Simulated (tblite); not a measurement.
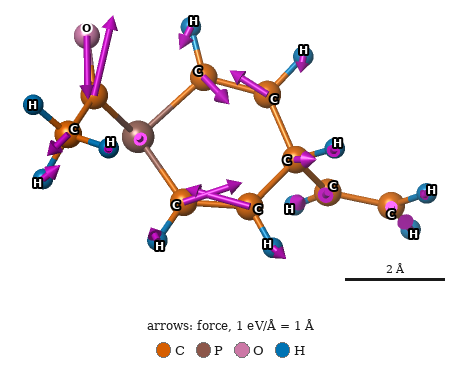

Starting geometry of C9H11OP with the computed forces as purple arrows. Style: ball-and-stick. Shown at a tilt.

Computed with GFN2-xTB geometry optimisation, gas phase in tblite 0.8.0. 

### Is this structure relaxed? If not, where do the atoms go?

It isn't relaxed: the largest force vector, on a C atom, is 1.68 eV/Å. The final displacements have little in common with the starting forces (cosine between the two patterns 0.07). An H atom moves most after the best rigid fit: 1.05 Å. Largest moves by element: H 1.05 Å, C 0.67 Å, P 0.40 Å, O 0.30 Å. Among the contacts that change: C–P 1.839 → 1.807 Å, C–O 1.226 → 1.204 Å, C–C 1.348 → 1.327 Å, C–H 1.112 → 1.094 Å. Among the angles between lasting bonds that change: C–C–C 116.2° → 111.1°, C–P–C 101.6° → 97.0°, C–C–C 127.7° → 123.1°. Among other motions, torsion angles change about C–C by about 30°, C–C by about 30°. After 165 geometry steps the energy has fallen by 24.3 kJ/mol. Cost: 1.6 s on 1 thread of Arm Neoverse V1, on a shared host.
